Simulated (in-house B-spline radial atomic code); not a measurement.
The Am⁵⁰⁺ ion in the configuration [Kr] 4d9 (open shells shared over both j by 2j + 1). Level of theory: Dirac-Coulomb PBEsol, spherical fractional occupations, Fermi nucleus, basis-set limit. Computed with an in-house B-spline radial code.

Wanted: the large and small radial components of the 4p1/2 spinor.

The spinor has κ = 1: the large component has l = 1 and 2 radial nodes (r = 0.0503 and 0.154 bohr), the small one has l = 0. The small component carries 0.47 % of the norm; ⟨r⟩ = 0.281 bohr and the eigenvalue is −3569 eV.

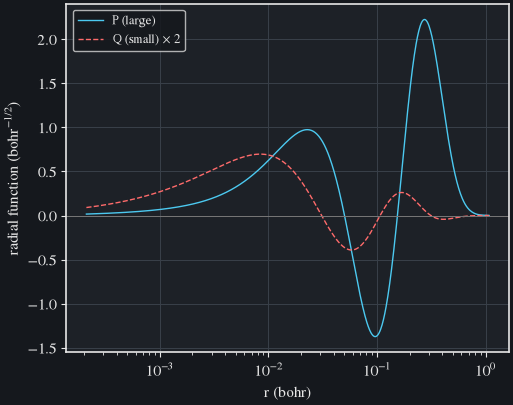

Cost: the run behind this took 1.2 s of wall time on one thread (processor not recorded).
